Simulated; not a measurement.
# BH7O2Si: reaction (ligand exchange), part 3 of 4

Aim: the minimum-energy path and barrier of the reaction (ligand exchange). The ends are relaxed first, then joined by a nudged elastic band. Meant to form: B1–Si7, H11–H2; to break: B1–H2, H11–Si7. The start is a guess near the saddle point, from which both ends are pulled out.

RKS CAM-B3LYP/def2-SVP. Earlier steps stand in the parts before.

### 8 Relaxing end B

It starts where the restrained run ended.

Input file input.yaml:

```yaml
crystal:
  periodic: [false, false, false]
  atoms:
    - { symbol: B, position_ang: [0.094004, 0.451762, -0.288719] }
    - { symbol: H, position_ang: [-0.643189, -0.002093, 1.946983] }
    - { symbol: O, position_ang: [1.267027, -0.175539, -0.584659] }
    - { symbol: H, position_ang: [1.187204, -1.056842, -0.972481] }
    - { symbol: O, position_ang: [-1.125459, -0.109402, -0.527005] }
    - { symbol: H, position_ang: [-1.111322, -0.992008, -0.919876] }
    - { symbol: Si, position_ang: [0.183288, 2.253822, 0.516224] }
    - { symbol: H, position_ang: [1.214883, 2.296171, 1.593973] }
    - { symbol: H, position_ang: [0.558693, 3.294014, -0.491321] }
    - { symbol: H, position_ang: [-1.123605, 2.656205, 1.109804] }
    - { symbol: H, position_ang: [-0.201326, 0.373609, 2.370476] }
basis:
  gaussian: { orbitals: def2-SVP }
hamiltonian:
  xc: cam_b3lyp
relax:
  f_tol: 0.03
  max_steps: 50
output:
  orbitals: {}
```

Launch:

```bash
$ dft run input.yaml --threads 4 --pin off --max-ram 5120MiB --backend cpu --events-out ev --progress --plain --runs-dir out
```

Log, cut to the lines that bear on the results:

```text
Warning: RAYON_NUM_THREADS=4 ignored (pool sized by the plan → 4); use --threads N
[...]
Functional definition: CAM-B3LYP
[...]
1001 factors; integrals over basis functions are off by at most 2.8e-4 eV
341 factors; integrals over basis functions are off by at most 9.8e-7 eV
[...]
mean field -12755.48952928 eV, -468.7555942197 hartree, gradient 2.6e-5 eV, S^2 0.000000; 0 other end points of the search recorded, 0 dependent functions left out
[...]
relax step  19: F+E_penalty+E_count = -12755.71121010 eV  Δ(F+E_penalty+E_count) = -8.307e-4 eV  max|allowed force component| = 1.205e-1 eV/Å  Δτ_max = 0.0238 Å  (29 SCF iters, accepted)
[...]
relax step  24: F+E_penalty+E_count = -12755.71400809 eV  Δ(F+E_penalty+E_count) = -2.223e-4 eV  max|allowed force component| = 1.134e-1 eV/Å  Δτ_max = 0.0987 Å  (28 SCF iters, accepted)
relax step  25: F+E_penalty+E_count = -12755.71457185 eV  Δ(F+E_penalty+E_count) = -5.638e-4 eV  max|allowed force component| = 4.819e-2 eV/Å  Δτ_max = 0.0140 Å  (24 SCF iters, accepted)
```

### 9 The output, continued: end point B relaxed

Output, continued:

```text
relax step  26: F+E_penalty+E_count = -12755.71487218 eV  Δ(F+E_penalty+E_count) = -3.003e-4 eV  max|allowed force component| = 4.395e-3 eV/Å  Δτ_max = 0.0212 Å  (30 SCF iters, accepted)
relax step  27: F+E_penalty+E_count = -12755.71526637 eV  Δ(F+E_penalty+E_count) = -3.942e-4 eV  max|allowed force component| = 6.747e-2 eV/Å  Δτ_max = 0.0735 Å  (28 SCF iters, accepted)
[...]
341 factors; integrals over basis functions are off by at most 9.8e-6 eV
mean field -12755.71547810 eV, -468.7638976858 hartree, gradient 1.5e-5 eV, S^2 0.000000; 0 other end points of the search recorded, 0 dependent functions left out
the calculation of the forces begins
reference -12755.71561433 eV, -468.7639026920 hartree; 21, 21 occupied and 74, 74 virtual orbitals, 1001 factors
relax step  28: F+E_penalty+E_count = -12755.71547810 eV  Δ(F+E_penalty+E_count) = -2.117e-4 eV  max|allowed force component| = 8.278e-2 eV/Å  Δτ_max = 0.0442 Å  (29 SCF iters, accepted)
these checks for a lower state are left out or cut short: starts, cluster_reference, orbital_swaps, neighbouring_geometries, increment
1001 factors; integrals over basis functions are off by at most 7.6e-4 eV
341 factors; integrals over basis functions are off by at most 9.9e-6 eV
mean field -12755.71568166 eV, -468.7639051665 hartree, gradient 1.5e-5 eV, S^2 0.000000; 0 other end points of the search recorded, 0 dependent functions left out
the calculation of the forces begins
reference -12755.71581806 eV, -468.7639101788 hartree; 21, 21 occupied and 74, 74 virtual orbitals, 1001 factors
relax step  29: F+E_penalty+E_count = -12755.71568166 eV  Δ(F+E_penalty+E_count) = -2.036e-4 eV  max|allowed force component| = 7.005e-2 eV/Å  Δτ_max = 0.0271 Å  (29 SCF iters, accepted)
these checks for a lower state are left out or cut short: starts, cluster_reference, orbital_swaps, neighbouring_geometries, increment
1001 factors; integrals over basis functions are off by at most 8.8e-4 eV
341 factors; integrals over basis functions are off by at most 1.0e-5 eV
mean field -12755.71590727 eV, -468.7639134576 hartree, gradient 1.5e-5 eV, S^2 0.000000; 0 other end points of the search recorded, 0 dependent functions left out
the calculation of the forces begins
reference -12755.71604393 eV, -468.7639184797 hartree; 21, 21 occupied and 74, 74 virtual orbitals, 1001 factors
relax step  30: F+E_penalty+E_count = -12755.71590727 eV  Δ(F+E_penalty+E_count) = -2.256e-4 eV  max|allowed force component| = 3.503e-2 eV/Å  Δτ_max = 0.0417 Å  (29 SCF iters, accepted)
these checks for a lower state are left out or cut short: starts, cluster_reference, orbital_swaps, neighbouring_geometries, increment
1001 factors; integrals over basis functions are off by at most 1.0e-3 eV
341 factors; integrals over basis functions are off by at most 1.0e-5 eV
mean field -12755.71601235 eV, -468.7639173188 hartree, gradient 1.5e-5 eV, S^2 0.000000; 0 other end points of the search recorded, 0 dependent functions left out
the calculation of the forces begins
reference -12755.71614918 eV, -468.7639223475 hartree; 21, 21 occupied and 74, 74 virtual orbitals, 1001 factors
relax step  31: F+E_penalty+E_count = -12755.71601235 eV  Δ(F+E_penalty+E_count) = -1.051e-4 eV  max|allowed force component| = 3.160e-2 eV/Å  Δτ_max = 0.0407 Å  (29 SCF iters, accepted)
these checks for a lower state are left out or cut short: starts, cluster_reference, orbital_swaps, neighbouring_geometries, increment
1002 factors; integrals over basis functions are off by at most 3.7e-4 eV
341 factors; integrals over basis functions are off by at most 1.0e-5 eV
mean field evaluation 224: about -12755.6867 eV, gradient 1.5e0 eV
mean field -12755.71604125 eV, -468.7639183812 hartree, gradient 1.5e-5 eV, S^2 0.000000; 0 other end points of the search recorded, 0 dependent functions left out
the calculation of the forces begins
reference -12755.71617805 eV, -468.7639234085 hartree; 21, 21 occupied and 74, 74 virtual orbitals, 1002 factors
relax step  32: F+E_penalty+E_count = -12755.71604125 eV  Δ(F+E_penalty+E_count) = -2.891e-5 eV  max|allowed force component| = 4.615e-2 eV/Å  Δτ_max = 0.0310 Å  (29 SCF iters, accepted)
these checks for a lower state are left out or cut short: starts, cluster_reference, orbital_swaps, neighbouring_geometries, increment
1002 factors; integrals over basis functions are off by at most 3.7e-4 eV
341 factors; integrals over basis functions are off by at most 9.9e-6 eV
mean field -12755.71610349 eV, -468.7639206683 hartree, gradient 1.3e-5 eV, S^2 0.000000; 0 other end points of the search recorded, 0 dependent functions left out
the calculation of the forces begins
reference -12755.71624025 eV, -468.7639256943 hartree; 21, 21 occupied and 74, 74 virtual orbitals, 1002 factors
relax step  33: F+E_penalty+E_count = -12755.71610349 eV  Δ(F+E_penalty+E_count) = -6.223e-5 eV  max|allowed force component| = 1.835e-2 eV/Å  Δτ_max = 0.0081 Å  (24 SCF iters, accepted)
1002 factors; integrals over basis functions are off by at most 3.7e-4 eV
341 factors; integrals over basis functions are off by at most 9.9e-6 eV
mean field -12755.71610349 eV, -468.7639206683 hartree, gradient 1.3e-5 eV, S^2 0.000000; 1 other end points of the search recorded, 0 dependent functions left out
the calculation of the forces begins
reference -12755.71624025 eV, -468.7639256943 hartree; 21, 21 occupied and 74, 74 virtual orbitals, 1002 factors
Total energy: -12755.71624025 eV, -468.7639256943 hartree
Atom 0 at     0.341086     0.609067    -0.418436 Å, force     0.002848     0.012998     0.009426 eV/Å
Atom 1 at    -1.385401    -0.592725     2.612786 Å, force    -0.009986    -0.007219     0.017747 eV/Å
Atom 2 at     0.884834     0.254089    -1.612002 Å, force    -0.006995    -0.012146     0.007725 eV/Å
Atom 3 at     0.815541    -0.681603    -1.843984 Å, force     0.001592     0.002285    -0.004917 eV/Å
Atom 4 at    -0.274252    -0.274374     0.417587 Å, force     0.007367    -0.003165    -0.018353 eV/Å
Atom 5 at    -0.306265    -1.192847     0.117824 Å, force    -0.002585     0.000813     0.006216 eV/Å
Atom 6 at     0.463052     2.545623     0.180544 Å, force    -0.002324    -0.006717    -0.001784 eV/Å
Atom 7 at     1.457680     2.684686     1.285955 Å, force    -0.001527     0.002079    -0.000931 eV/Å
Atom 8 at     0.887846     3.439758    -0.934106 Å, force    -0.000075     0.001191     0.002353 eV/Å
Atom 9 at    -0.850521     3.029494     0.696802 Å, force     0.001781     0.003079     0.000181 eV/Å
Atom 10 at    -1.733401    -0.831469     3.250430 Å, force     0.009905     0.006803    -0.017663 eV/Å
Dipole moment:    -0.010373    -0.712602    -0.269406 e Å
```

Run time: 42 s. Hardware: 4 threads of Arm Neoverse V1, shared host; peak memory 0.22 GiB.

The steps of the relaxation, one in 2:

| step | energy from step 1 (eV) | largest force component (eV/Å) |
| --- | --- | --- |
| 1 | 0.0000 | 1.2155 |
| 3 | -0.1692 | 0.3024 |
| 5 | -0.1930 | 0.0877 |
| 7 | -0.2007 | 0.3388 |
| 9 | -0.2067 | 0.1863 |
| 11 | -0.2123 | 0.1287 |
| 13 | -0.2148 | 0.0850 |
| 15 | -0.2176 | 0.1379 |
| 17 | -0.2202 | 0.1258 |
| 19 | -0.2217 | 0.1205 |
| 21 | -0.2236 | 0.0493 |
| 23 | -0.2243 | 0.0357 |
| 25 | -0.2250 | 0.0482 |
| 27 | -0.2257 | 0.0675 |
| 29 | -0.2262 | 0.0701 |
| 31 | -0.2265 | 0.0316 |
| 33 | -0.2266 | 0.0184 |

Step 1 is the start. 3 steps were tried and not accepted (8, 12, 22; marked x where the table lists them).

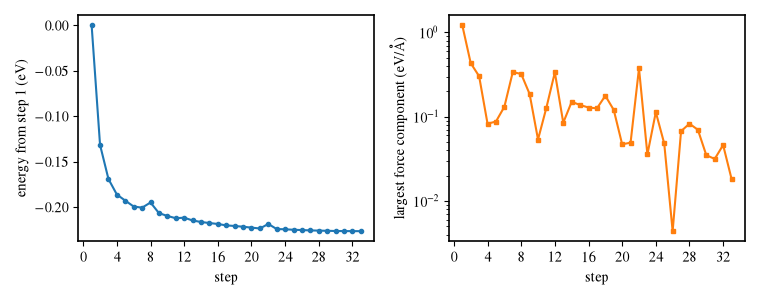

How energy and force went from step to step.

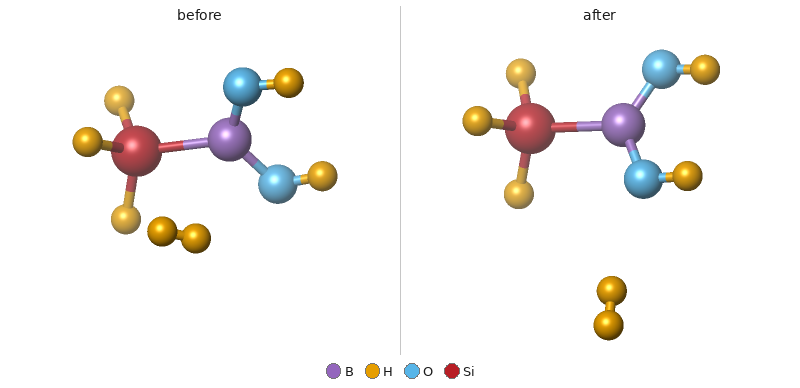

Before and after, at one scale.

After: Bond lengths: B1–O3 1.359 Å, O3–H4 0.967 Å, B1–O5 1.363 Å, O5–H6 0.967 Å, B1–Si7 2.031 Å, Si7–H8 1.494 Å, Si7–H9 1.491 Å, Si7–H10 1.492 Å. Angles: B1–O3–H4 115.8°, O3–B1–O5 123.4°, O3–B1–Si7 119.0°, O5–B1–Si7 117.7°, B1–O5–H6 116.1°, B1–Si7–H8 110.3°, B1–Si7–H9 111.6°, B1–Si7–H10 111.0°, H8–Si7–H9 107.9°, H8–Si7–H10 107.5°, H9–Si7–H10 108.4°.

### 10 Nudged elastic band

crystal.atoms is end A as relaxed above, and neb.final_atoms is end B, turned to lie on A. With 7 inner images the band has 9 in all. The start path is listed, through a guess of the saddle.

Input file input.yaml:

```yaml
crystal:
  periodic: [false, false, false]
  atoms:
    - { symbol: B, position_ang: [0.061222, -0.997433, -0.451748] }
    - { symbol: H, position_ang: [-0.496155, -2.066299, -0.310101] }
    - { symbol: O, position_ang: [1.341827, -0.909511, -0.870083] }
    - { symbol: H, position_ang: [1.750369, -1.76436, -1.034582] }
    - { symbol: O, position_ang: [-0.585569, 0.165743, -0.192701] }
    - { symbol: H, position_ang: [-1.495555, 0.043401, 0.094556] }
    - { symbol: Si, position_ang: [-0.050714, 2.889933, 1.292031] }
    - { symbol: H, position_ang: [0.097724, 4.168673, 2.045797] }
    - { symbol: H, position_ang: [0.64666, 3.01605, -0.010784] }
    - { symbol: H, position_ang: [-1.504938, 2.648907, 1.084966] }
    - { symbol: H, position_ang: [0.53533, 1.794596, 2.106047] }
basis:
  gaussian: { orbitals: def2-SVP }
hamiltonian:
  xc: cam_b3lyp
neb:
  order_check: false
  images: 7
  f_tol: 0.05
  max_iterations: 60
  final_atoms:
    - { symbol: B, position_ang: [0.51744873, 0.64718054, -0.32938132] }
    - { symbol: H, position_ang: [-1.63504153, -0.75187239, 2.32067619] }
    - { symbol: O, position_ang: [1.34034668, 0.35913548, -1.37156176] }
    - { symbol: H, position_ang: [1.44289996, -0.57915328, -1.57948895] }
    - { symbol: O, position_ang: [-0.1396383, -0.30432095, 0.39236994] }
    - { symbol: H, position_ang: [0.01101148, -1.22107008, 0.12525383] }
    - { symbol: Si, position_ang: [0.25952446, 2.58714824, 0.21274622] }
    - { symbol: H, position_ang: [0.97406762, 2.86673258, 1.49408049] }
    - { symbol: H, position_ang: [0.78889101, 3.52157289, -0.82117525] }
    - { symbol: H, position_ang: [-1.18436616, 2.89455152, 0.42910378] }
    - { symbol: H, position_ang: [-2.07494297, -1.03020457, 2.88077483] }
  initial_path:
    images:
      - { positions_ang: [[0.061222, -0.997433, -0.451748], [-0.496155, -2.066299, -0.310101], [1.341827, -0.909511, -0.870083], [1.750369, -1.76436, -1.034582], [-0.585569, 0.165743, -0.192701], [-1.495555, 0.043401, 0.094556], [-0.050714, 2.889933, 1.292031], [0.097724, 4.168673, 2.045797], [0.64666, 3.01605, -0.010784], [-1.504938, 2.648907, 1.084966], [0.53533, 1.794596, 2.106047]] }
      - { positions_ang: [[0.04938988, -0.75061232, -0.33268257], [-0.36100335, -1.54088544, 0.15830873], [1.31146372, -0.68234599, -0.82885313], [1.69802625, -1.56057618, -0.98555814], [-0.74431809, 0.10902882, -0.30825465], [-1.54778391, -0.19584981, -0.03195025], [-0.01932835, 2.70358001, 1.13640946], [0.24239375, 3.68631241, 2.03346027], [0.70273428, 2.99091256, -0.07834717], [-1.44947514, 2.65646652, 0.99177932], [0.41810196, 1.57366942, 1.99908613]] }
      - { positions_ang: [[0.03755776, -0.50379164, -0.21361713], [-0.22585169, -1.01547187, 0.62671846], [1.28110044, -0.45518099, -0.78762325], [1.64568349, -1.35679237, -0.93653428], [-0.90306718, 0.05231464, -0.42380829], [-1.60001282, -0.43510063, -0.15845651], [0.01205729, 2.51722702, 0.98078793], [0.38706351, 3.20395182, 2.02112353], [0.75880856, 2.96577513, -0.14591035], [-1.39401229, 2.66402605, 0.89859264], [0.30087392, 1.35274284, 1.89212525]] }
      - { positions_ang: [[0.02572564, -0.25697096, -0.0945517], [-0.09070004, -0.49005831, 1.09512819], [1.25073716, -0.22801598, -0.74639338], [1.59334074, -1.15300855, -0.88751042], [-1.06181627, -0.00439954, -0.53936194], [-1.65224172, -0.67435144, -0.28496276], [0.04344294, 2.33087404, 0.82516639], [0.53173326, 2.72159123, 2.0087868], [0.81488284, 2.94063769, -0.21347352], [-1.33854943, 2.67158557, 0.80540595], [0.18364589, 1.13181626, 1.78516438]] }
      - { positions_ang: [[0.01389352, -0.01015027, 0.02451374], [0.04445162, 0.03535525, 1.56353792], [1.22037388, -0.00085097, -0.7051635], [1.54099799, -0.94922474, -0.83848656], [-1.22056537, -0.06111373, -0.65491559], [-1.70447063, -0.91360225, -0.41146901], [0.07482859, 2.14452105, 0.66954485], [0.67640301, 2.23923063, 1.99645007], [0.87095712, 2.91550026, -0.28103669], [-1.28308657, 2.67914509, 0.71221927], [0.06641785, 0.91088968, 1.6782035]] }
      - { positions_ang: [[0.13978232, 0.15418243, -0.06396003], [-0.37542167, -0.16145166, 1.75282249], [1.25036708, 0.08914564, -0.87176307], [1.51647348, -0.85670687, -1.02373716], [-0.9503336, -0.12191553, -0.3930942], [-1.2756001, -0.99046921, -0.2772883], [0.12100256, 2.25517785, 0.55534519], [0.75081916, 2.39610612, 1.87085767], [0.85044059, 3.06701841, -0.41607133], [-1.25840647, 2.7329967, 0.6414404], [-0.46892236, 0.42561612, 1.97884633]] }
      - { positions_ang: [[0.26567112, 0.31851513, -0.15243379], [-0.79529495, -0.35825857, 1.94210706], [1.28036028, 0.17914225, -1.03836263], [1.49194897, -0.76418901, -1.20898776], [-0.68010183, -0.18271734, -0.13127282], [-0.84672957, -1.06733617, -0.14310759], [0.16717653, 2.36583464, 0.44114554], [0.82523532, 2.55298161, 1.74526528], [0.82992406, 3.21853657, -0.55110597], [-1.23372636, 2.78684831, 0.57066153], [-1.00426256, -0.05965744, 2.27948917]] }
      - { positions_ang: [[0.39155993, 0.48284783, -0.24090755], [-1.21516824, -0.55506548, 2.13139162], [1.31035348, 0.26913887, -1.20496219], [1.46742446, -0.67167114, -1.39423836], [-0.40987006, -0.24351914, 0.13054856], [-0.41785905, -1.14420312, -0.00892688], [0.21335049, 2.47649144, 0.32694588], [0.89965147, 2.7098571, 1.61967289], [0.80940754, 3.37005473, -0.68614061], [-1.20904626, 2.84069991, 0.49988265], [-1.53960277, -0.544931, 2.580132]] }
      - { positions_ang: [[0.51744873, 0.64718054, -0.32938132], [-1.63504153, -0.75187239, 2.32067619], [1.34034668, 0.35913548, -1.37156176], [1.44289996, -0.57915328, -1.57948895], [-0.1396383, -0.30432095, 0.39236994], [0.01101148, -1.22107008, 0.12525383], [0.25952446, 2.58714824, 0.21274622], [0.97406762, 2.86673258, 1.49408049], [0.78889101, 3.52157289, -0.82117525], [-1.18436616, 2.89455152, 0.42910378], [-2.07494297, -1.03020457, 2.88077483]] }
```

Launch:

```bash
$ dft run input.yaml --threads 4 --pin off --max-ram 5120MiB --backend cpu --events-out ev --progress --plain --runs-dir out
```

Log:

```text
Warning: RAYON_NUM_THREADS=4 ignored (pool sized by the plan → 4); use --threads N
Engine: dft, aarch64-unknown-linux-gnu
[... 1 set-up line as earlier in the session ...]
  parameter alpha = 0.19
  parameter beta = 0.46
  parameter omega = 0.33/bohr
  parameter ac = 0.81
  exchange = (1 - alpha - beta)*b88_x + beta*b88_x_sr(omega) + alpha*exact_x + beta*exact_x_lr(omega)
  correlation = (1 - ac)*vwn5_c + ac*lyp_c
1009 factors; integrals over basis functions are off by at most 3.4e-4 eV
343 factors; integrals over basis functions are off by at most 1.2e-6 eV
mean field evaluation 1: about -12750.9011 eV, gradient 5.6e1 eV
mean field evaluation 2: about -12748.3813 eV, gradient 7.0e1 eV
mean field evaluation 4: about -12756.3777 eV, gradient 9.3e-1 eV
mean field evaluation 8: about -12756.4062 eV, gradient 2.4e-2 eV
mean field -12756.40617980 eV, -468.7892805050 hartree, gradient 1.7e-5 eV, S^2 0.000000; 0 other end points of the search recorded, 0 dependent functions left out
[... 5 lines left out ...]
mean field -12755.71610734 eV, -468.7639208098 hartree, gradient 2.3e-5 eV, S^2 0.000000; 0 other end points of the search recorded, 0 dependent functions left out
[... 2 lines left out ...]
NEB end point (image 0): max|allowed force component| = 1.535e-2 eV/Å (the criterion of neb.relax_end_points is 1.000e-2)
NEB end point (image 8): max|allowed force component| = 1.626e-2 eV/Å (the criterion of neb.relax_end_points is 1.000e-2)
[... 3 lines left out ...]
mean field -12753.71321362 eV, -468.6903158231 hartree, gradient 7.1e-5 eV, S^2 0.000000; 0 other end points of the search recorded, 0 dependent functions left out
[... 4 lines left out ...]
mean field -12751.03762357 eV, -468.5919897024 hartree, gradient 5.6e-5 eV, S^2 0.000000; 0 other end points of the search recorded, 0 dependent functions left out
[... 5 lines left out ...]
mean field -12752.30052859 eV, -468.6384006059 hartree, gradient 3.7e-5 eV, S^2 0.000000; 0 other end points of the search recorded, 0 dependent functions left out
[... 4 lines left out ...]
mean field -12750.55440567 eV, -468.5742317722 hartree, gradient 4.1e-5 eV, S^2 0.000000; 0 other end points of the search recorded, 0 dependent functions left out
[... 5 lines left out ...]
mean field -12751.66713423 eV, -468.6151237927 hartree, gradient 4.3e-5 eV, S^2 0.000000; 0 other end points of the search recorded, 0 dependent functions left out
[... 4 lines left out ...]
mean field -12749.00923386 eV, -468.5174477556 hartree, gradient 4.8e-5 eV, S^2 0.000000; 0 other end points of the search recorded, 0 dependent functions left out
[... 3 lines left out ...]
[...]
NEB iter   1: max|band force component| = 2.485e1 eV/Å  barrier→ = 7.3969 eV  barrier← = 6.7069 eV  Δτ_max = 0.2000 Å  (226 SCF iters)
NEB iter   2: max|band force component| = 3.669e0 eV/Å  barrier→ = 3.8095 eV  barrier← = 3.1194 eV  Δτ_max = 0.2000 Å  (230 SCF iters)
[... from here on, the SCF cycles and remarks between the steps are left out, and one step in 5 is shown ...]
NEB iter   5: max|band force component| = 1.554e0 eV/Å  barrier→ = 2.6138 eV  barrier← = 1.9237 eV  Δτ_max = 0.1020 Å  (200 SCF iters)
NEB iter  10: max|band force component| = 6.871e-1 eV/Å  barrier→ = 2.1456 eV  barrier← = 1.4555 eV  Δτ_max = 0.1008 Å  (194 SCF iters)
NEB iter  15: max|band force component| = 8.180e-1 eV/Å  barrier→ = 1.5639 eV  barrier← = 0.8738 eV  Δτ_max = 0.1987 Å  (198 SCF iters)
NEB iter  20: max|band force component| = 6.293e-1 eV/Å  barrier→ = 1.7042 eV  barrier← = 1.0141 eV  Δτ_max = 0.0982 Å  (201 SCF iters)
NEB iter  25: max|band force component| = 1.259e0 eV/Å  barrier→ = 1.4088 eV  barrier← = 0.7188 eV  CI = image 4  Δτ_max = 0.2000 Å  (195 SCF iters)
NEB iter  30: max|band force component| = 1.956e0 eV/Å  barrier→ = 1.7189 eV  barrier← = 1.0288 eV  CI = image 3  Δτ_max = 0.1982 Å  (201 SCF iters)
NEB iter  35: max|band force component| = 1.156e0 eV/Å  barrier→ = 1.3051 eV  barrier← = 0.6150 eV  CI = image 4  Δτ_max = 0.1001 Å  (200 SCF iters)
NEB iter  40: max|band force component| = 1.907e0 eV/Å  barrier→ = 1.1152 eV  barrier← = 0.4251 eV  CI = image 3  Δτ_max = 0.2000 Å  (196 SCF iters)
NEB iter  45: max|band force component| = 1.130e0 eV/Å  barrier→ = 0.7857 eV  barrier← = 0.0956 eV  CI = image 3  Δτ_max = 0.2000 Å  (194 SCF iters)
NEB iter  50: max|band force component| = 1.538e0 eV/Å  barrier→ = 0.7507 eV  barrier← = 0.0606 eV  CI = image 3  Δτ_max = 0.1931 Å  (192 SCF iters)
NEB iter  55: max|band force component| = 1.500e0 eV/Å  barrier→ = 0.9130 eV  barrier← = 0.2230 eV  CI = image 3  Δτ_max = 0.1971 Å  (203 SCF iters)
NEB iter  60: max|band force component| = 2.450e0 eV/Å  barrier→ = 1.4534 eV  barrier← = 0.7633 eV  CI = image 3  Δτ_max = 0.1971 Å  (197 SCF iters)
[...]
this run last wrote the band of iteration 60 to <dir>
Error: NEB band did not converge after 60 iterations: max|band force component| = 2.45e0 eV/Å (threshold 5.0e-2); raise `neb.max_iterations` in a new run, which can start from the last band evaluated (`neb.initial_path`, with `crystal.atoms` and `neb.final_atoms` set to its first and last images), add images, or start from endpoints closer to local minima. Where this run's directory can be resumed (`checkpoint.write`), a resume goes on for up to `neb.max_iterations` more; to start a new run from the last band, take its images' positions from the `neb_iteration` event of iteration 60 (`data.images[].positions_ang`), in the event stream of the run that computed that iteration (not this run's, if it was resumed behind it). With `checkpoint.write`, `steps/00-neb/state/checkpoint.json` in the run directory holds the last saved band, under `neb.evaluated.images[].positions_ang` (a band under a hybrid functional on support functions is neither saved nor resumed: `neb.initial_path` says where its path is): check the last entry of `neb.iterations` there, which is earlier than 60 if that iteration was not saved or its write failed. If the band's step has no `state` directory and holds `state.next`, a write was cut short, and the file is under `state.next` instead (behind a loss of power it can be under `state.prev`)
this run wrote the band of iteration 60 to <dir> as well, whether or not its events were kept: a new run's `neb.initial_path` can list its `images[].positions_ang`
a run's events are kept only if it was started with --events-out <file>, and are in that file
```

Wall time 8.1 min (4 threads of Arm Neoverse V1, shared host); peak memory 0.24 GiB.

(Continued in part 4 of 4.)
